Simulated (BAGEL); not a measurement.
# Si3H8 (Si(SiH3)2H2) at HF/3-21G (density fitting with qzvpp-jkfit)

What is the vertical ionisation energy of Si3H8 (Si(SiH3)2H2) at HF/3-21G (density fitting with qzvpp-jkfit)? 

The calculation is run with BAGEL 1.2.2.

2 further runs of the same task are left out: 2 set aside as unsound or not needed.

## (1) The structure to begin with

The species is Si3H8 (11 atoms), meant as a singlet with charge 0. As SMILES, `[H][Si]([H])([SiH3])[SiH3]`. Geometry: relaxed at GFN2-xTB.

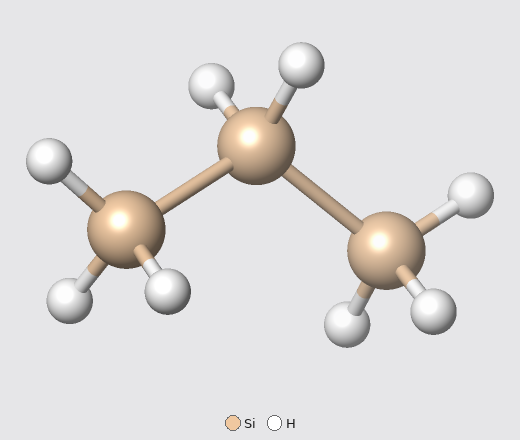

The structure, seen from a chosen angle (silicon light orange, hydrogen white).

## (2) A single-point energy at HF/3-21G (density fitting with qzvpp-jkfit)

Contents of hf.json:

```json
{ "bagel" : [

{
  "title" : "molecule",
  "basis" : "3-21g",
  "df_basis" : "qzvpp-jkfit",
  "angstrom" : true,
  "geometry" : [
    { "atom" : "Si", "xyz" : [      -0.736800,       0.003350,      -0.522300 ] },
    { "atom" : "Si", "xyz" : [      -0.862030,      -0.016470,       1.788900 ] },
    { "atom" : "H", "xyz" : [      -0.286800,      -1.242650,       2.349110 ] },
    { "atom" : "H", "xyz" : [      -2.220600,       0.081010,       2.326940 ] },
    { "atom" : "H", "xyz" : [      -0.109270,       1.097380,       2.373740 ] },
    { "atom" : "Si", "xyz" : [       1.402940,       0.014150,      -1.405390 ] },
    { "atom" : "H", "xyz" : [       2.140680,      -1.199470,      -1.043110 ] },
    { "atom" : "H", "xyz" : [       2.187030,       1.142290,      -0.893750 ] },
    { "atom" : "H", "xyz" : [       1.459060,       0.105200,      -2.866260 ] },
    { "atom" : "H", "xyz" : [      -1.487810,       1.159150,      -1.043480 ] },
    { "atom" : "H", "xyz" : [      -1.486400,      -1.143950,      -1.064400 ] }
  ]
},

{ "title" : "hf" },

{ "title" : "print", "file" : "orbitals.molden", "orbitals" : true }

]}
```

Launch:

```
BAGEL_NUM_THREADS=1 BAGEL hf.json > hf.out
```

Output:

```text
* using 1 threads per process

  ===============================================================
  ===============================================================

  *** Geometry ***

  { "atom" : "Si", "xyz" : [     -1.392350,      0.006331,     -0.987004 ] },
  { "atom" : "Si", "xyz" : [     -1.629001,     -0.031124,      3.380531 ] },
  { "atom" : "H", "xyz" : [     -0.541973,     -2.348268,      4.439175 ] },
  { "atom" : "H", "xyz" : [     -4.196326,      0.153087,      4.397279 ] },
  { "atom" : "H", "xyz" : [     -0.206490,      2.073748,      4.485718 ] },
  { "atom" : "Si", "xyz" : [      2.651172,      0.026740,     -2.655802 ] },
  { "atom" : "H", "xyz" : [      4.045299,     -2.266670,     -1.971192 ] },
  { "atom" : "H", "xyz" : [      4.132888,      2.158615,     -1.688943 ] },
  { "atom" : "H", "xyz" : [      2.757224,      0.198799,     -5.416446 ] },
  { "atom" : "H", "xyz" : [     -2.811553,      2.190476,     -1.971891 ] },
  { "atom" : "H", "xyz" : [     -2.808889,     -2.161752,     -2.011424 ] },

  Number of auxiliary basis functions:      528

  Since a DF basis is specified, we compute 2- and 3-index integrals:
    o Being stored without compression. Storage requirement is 0.013 GB

  Number of basis functions:       55
  Number of electrons      :       50

    * METHOD: MOLECULE                             0.53

  *** RHF ***

  === Nuclear Repulsion ===
   193.9257468405

      * DIIS with orbital gradients will be used.

  === RHF iteration (3-21g) ===
      0       -866.75878696          0.00743534           0.11
      1       -866.79176062          0.00193411           0.11
      2       -866.79370351          0.00030094           0.12
      3       -866.79377834          0.00003434           0.12
      4       -866.79377993          0.00000560           0.10
      5       -866.79377997          0.00000154           0.10
      6       -866.79377997          0.00000035           0.10
      7       -866.79377997          0.00000004           0.11
      8       -866.79377997          0.00000001           0.09
    * SCF iteration converged.

    * Permanent dipole moment:
           (    0.037227,    -0.001639,     0.026320) a.u.

    * METHOD: HF                                   1.27

    * METHOD: PRINT                                0.01

  ===============================================================
```

Wall time 2.3 s (1 thread of Intel Xeon at 2.50GHz (Skylake/Cascade Lake), shared host).

## (3) The doublet cation, same level

Contents of input.json:

```json
{ "bagel": [

{
  "title": "molecule",
  "basis": "3-21g",
  "df_basis": "qzvpp-jkfit",
  "angstrom": "true",
  "geometry": [
    { "atom": "Si", "xyz": [   -0.736800,    0.003350,   -0.522300 ] },
    { "atom": "Si", "xyz": [   -0.862030,   -0.016470,    1.788900 ] },
    { "atom": "H", "xyz": [   -0.286800,   -1.242650,    2.349110 ] },
    { "atom": "H", "xyz": [   -2.220600,    0.081010,    2.326940 ] },
    { "atom": "H", "xyz": [   -0.109270,    1.097380,    2.373740 ] },
    { "atom": "Si", "xyz": [    1.402940,    0.014150,   -1.405390 ] },
    { "atom": "H", "xyz": [    2.140680,   -1.199470,   -1.043110 ] },
    { "atom": "H", "xyz": [    2.187030,    1.142290,   -0.893750 ] },
    { "atom": "H", "xyz": [    1.459060,    0.105200,   -2.866260 ] },
    { "atom": "H", "xyz": [   -1.487810,    1.159150,   -1.043480 ] },
    { "atom": "H", "xyz": [   -1.486400,   -1.143950,   -1.064400 ] }
  ]
},
{ "title": "uhf", "charge": 1, "nopen": 1 },
{ "title": "print", "file": "orbitals.molden", "orbitals": "true" }

]}
```

Launch:

```
BAGEL_NUM_THREADS=1 BAGEL input.json > input.out
```

Output:

```text
* using 1 threads per process

  ===============================================================
  ===============================================================

  *** Geometry ***

  { "atom" : "Si", "xyz" : [     -1.392350,      0.006331,     -0.987004 ] },
  { "atom" : "Si", "xyz" : [     -1.629001,     -0.031124,      3.380531 ] },
  { "atom" : "H", "xyz" : [     -0.541973,     -2.348268,      4.439175 ] },
  { "atom" : "H", "xyz" : [     -4.196326,      0.153087,      4.397279 ] },
  { "atom" : "H", "xyz" : [     -0.206490,      2.073748,      4.485718 ] },
  { "atom" : "Si", "xyz" : [      2.651172,      0.026740,     -2.655802 ] },
  { "atom" : "H", "xyz" : [      4.045299,     -2.266670,     -1.971192 ] },
  { "atom" : "H", "xyz" : [      4.132888,      2.158615,     -1.688943 ] },
  { "atom" : "H", "xyz" : [      2.757224,      0.198799,     -5.416446 ] },
  { "atom" : "H", "xyz" : [     -2.811553,      2.190476,     -1.971891 ] },
  { "atom" : "H", "xyz" : [     -2.808889,     -2.161752,     -2.011424 ] },

  Number of auxiliary basis functions:      528

  Since a DF basis is specified, we compute 2- and 3-index integrals:
    o Being stored without compression. Storage requirement is 0.013 GB

  Number of basis functions:       55
  Number of electrons      :       50

    * METHOD: MOLECULE                             0.71

  *** Open-shell HF ***

  === Nuclear Repulsion ===
   193.9257468405

      * DIIS with orbital gradients will be used.

  === UHF iteration (3-21g) ===
      0       -866.34344568          0.01989012           0.22
      1       -866.41958944          0.00603574           0.24
      2       -866.42429326          0.00121206           0.26
      3       -866.42477367          0.00048074           0.18
      4       -866.42487814          0.00012931           0.19
      5       -866.42489805          0.00003991           0.18
      6       -866.42490082          0.00001696           0.19
      7       -866.42490161          0.00000615           0.28
      8       -866.42490179          0.00000317           0.26
      9       -866.42490187          0.00000121           0.23
     10       -866.42490188          0.00000040           0.21
     11       -866.42490188          0.00000028           0.21
     12       -866.42490188          0.00000021           0.21
     13       -866.42490188          0.00000015           0.29
     14       -866.42490188          0.00000012           0.24
     15       -866.42490188          0.00000010           0.26
     16       -866.42490188          0.00000005           0.26
     17       -866.42490188          0.00000003           0.26
     18       -866.42490188          0.00000002           0.23
     19       -866.42490188          0.00000001           0.24
    * SCF iteration converged.

    * S^2 (UHF) is 0.7699

    * Permanent dipole moment:
           (    0.149614,    -0.004653,     0.104754) a.u.

    * METHOD: UHF                                  5.02

    * METHOD: PRINT                                0.01

  ===============================================================
```

It took 6.6 s on 1 thread of Intel Xeon at 2.50GHz (Skylake/Cascade Lake), shared host.

## (4) Outcome

Level: HF/3-21G (density fitting with qzvpp-jkfit).

| quantity | value |
| --- | --- |
| singlet Si3H8: total energy | -866.79378 Eh |
| singlet Si3H8: dipole moment | 0.12 D |
| singlet Si3H8: HOMO energy | -10.91 eV |
| singlet Si3H8: LUMO energy | 3.04 eV |
| singlet Si3H8: HOMO–LUMO gap | 13.95 eV |
| doublet cation: total energy | -866.42490 Eh |
| doublet cation: ⟨S²⟩ | 0.770 |
| vertical ionisation energy (to the doublet cation) | 10.038 eV |

In words: The vertical ionisation energy comes to 10.04 eV (231 kcal/mol). −ε(HOMO) before ionisation, 10.91 eV, is 0.87 eV above this ionisation energy.
